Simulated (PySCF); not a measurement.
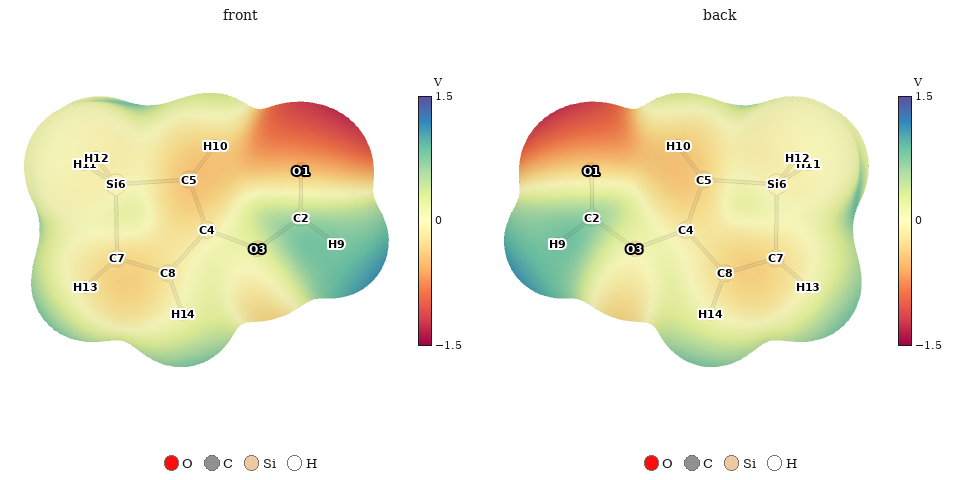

*C₅H₆O₂Si (SMILES O=COC1=C[SiH2]C=C1). The electrostatic potential painted on the density surface at 0.001 e/bohr³, seen from the front and from behind; the colour scale runs from red (negative) to blue (positive).*

Geometry: PBE0-D3(BJ)/def2-SVP.

Method: PBE0/pcSseg-1, SCF density, gas phase, non-relativistic in PySCF 2.14.0.

```xyz
14

O     3.4926    1.2069    0.5688
C     3.3482    0.0485    0.3266
O     2.1870   -0.6209    0.2194
C     0.9512   -0.0422    0.3867
C     0.6342    1.2387    0.6705
Si   -1.2318    1.2886    0.7436
C    -1.3993   -0.5425    0.3644
C    -0.1494   -1.0208    0.2211
H     4.1711   -0.6738    0.1505
H     1.3800    2.0172    0.8065
H    -1.7804    1.6734    2.0797
H    -1.8516    2.1706   -0.2923
H    -2.2813   -1.1773    0.2641
H     0.1094   -2.0606   -0.0047
```

> Where is the surface potential most negative and most positive?

The most negative region (about −1.3 V) lies over O1, the most positive (about +1.1 V) over H9. O1 is a likely acceptor of a hydrogen bond.

> How polar is the molecule by this calculation?

Its dipole moment is 1.89 D.

Cost: the PBE0/pcSseg-1 NMR shielding run behind this (14 atoms in its input) took 67 s on one thread of Intel Xeon at 2.5 GHz, with a peak memory of 0.82 GiB. The host was shared with other jobs, which can slow a run.
